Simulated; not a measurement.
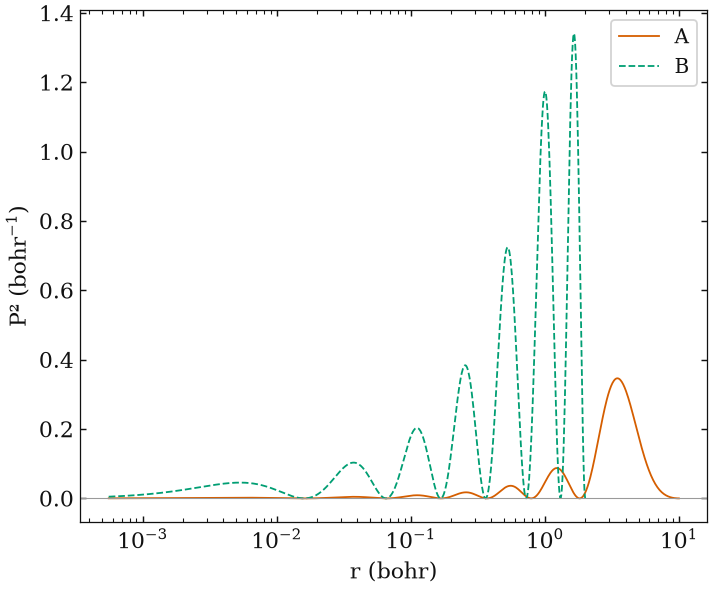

The neutral thorium atom in [Rn] 6d2 7s2 (high spin) was computed in two surroundings: the hard spherical wall at 10 bohr; the hard spherical wall at 2 bohr. Theory: scalar-relativistic Kohn-Sham, LDA (Slater exchange, VWN5 correlation), spin-polarised, spherical densities, finite nucleus (computed with the in-house radial solver).

The plot shows P² of the 7s up orbital in both runs (large components where relativistic).

Which curve belongs to which run?

Answer. A is the hard spherical wall at 10 bohr (⟨r⟩ = 3.95 bohr, eigenvalue −4.71 eV); B is the hard spherical wall at 2 bohr (⟨r⟩ = 1.21 bohr, eigenvalue 257.0 eV). The tighter surroundings squeeze the orbital.

Run times: of two timed runs behind this, the shorter took 0.37 s of wall time and the longer 0.38 s, on one thread of Arm Neoverse N1. The hosts were shared with other jobs.
